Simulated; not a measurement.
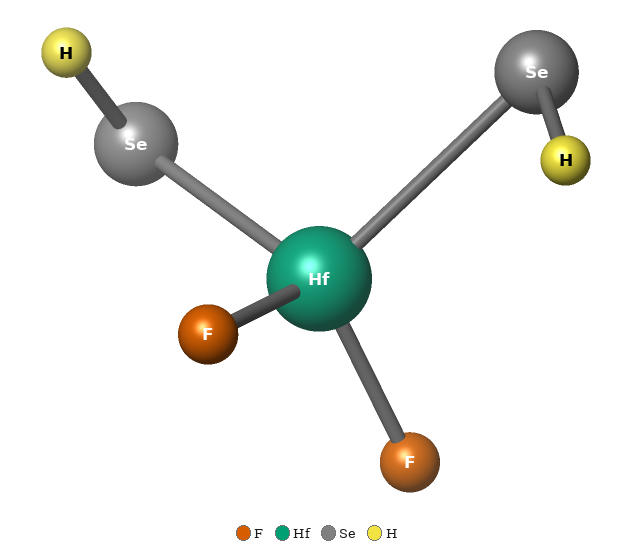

The structure as it stands in the input.

The calculation was set up as follows.

```yaml
crystal:
  periodic: [false, false, false]
  atoms:
    - {symbol: F, position_ang: [0.508313, -2.287449, -0.512175]}
    - {symbol: Hf, position_ang: [0.139181, -0.533564, 0.085392]}
    - {symbol: F, position_ang: [1.183335, -0.103772, 1.601671]}
    - {symbol: Se, position_ang: [-2.374679, -0.385714, 0.563279]}
    - {symbol: Se, position_ang: [0.637017, 1.197405, -1.750573]}
    - {symbol: H, position_ang: [-2.084023, 0.856850, 1.302431]}
    - {symbol: H, position_ang: [2.052055, 1.188345, -1.335626]}
basis:
  gaussian: {orbitals: def2-SVP}
hamiltonian: {xc: {name: revPBE}, dispersion: d4}
md: {timestep: 1 fs, n_steps: 50, ensemble: nve, temperature: 1500, initial_velocities: maxwell_boltzmann, seed: 75}
```

Command:

```sh
dft run in.yaml --threads 2 --pin off --events-out ev --progress --plain --max-ram 32768MiB --backend cpu
```

Result (its end):

```
mean field -137447.80356446 eV, -5051.1136155266 hartree, gradient 9.4e-6 eV, S^2 0.000000; 1 other end points of the search recorded, 0 dependent functions left out
the calculation of the forces begins
reference -137447.80364662 eV, -5051.1136185456 hartree; 50, 50 occupied and 84, 84 virtual orbitals, 1418 factors
md step    50: t =    50.00 fs  T =  1160.2 K  F+E_penalty+E_count = -137448.19828398 eV  E_kin = 0.749848 eV  conserved = -137447.44843631 eV  (54 SCF iters, 5 dispersion substeps)
Total energy: -137448.19836613 eV, -5051.1281242203 hartree
Atom 0 at     0.877651    -2.328231    -0.522654 Å, force    -0.424221     0.548400     0.126138 eV/Å
Atom 1 at     0.136177    -0.609154     0.055686 Å, force     0.363331    -0.013374    -0.393450 eV/Å
Atom 2 at     0.919289     0.107846     1.632041 Å, force     0.222971    -0.041670     0.287399 eV/Å
Atom 3 at    -2.358699    -0.263644     0.576884 Å, force     0.438024    -0.127052     0.701302 eV/Å
Atom 4 at     0.613679     1.231718    -1.693938 Å, force     0.002712    -0.546887    -0.059320 eV/Å
Atom 5 at    -1.519300     0.001225     1.848084 Å, force    -0.677067    -0.074451    -0.559030 eV/Å
Atom 6 at     0.611265    -0.042938    -2.499136 Å, force     0.074248     0.255033    -0.103039 eV/Å
Dipole moment:    -0.052686    -0.070041    -0.046718 e Å
```

Self-consistency was reached.

Cost: the run behind this (7 atoms in its input) took 2.1 min on 2 threads of AMD EPYC 7R13. The host was shared with other jobs. The program was a development build.
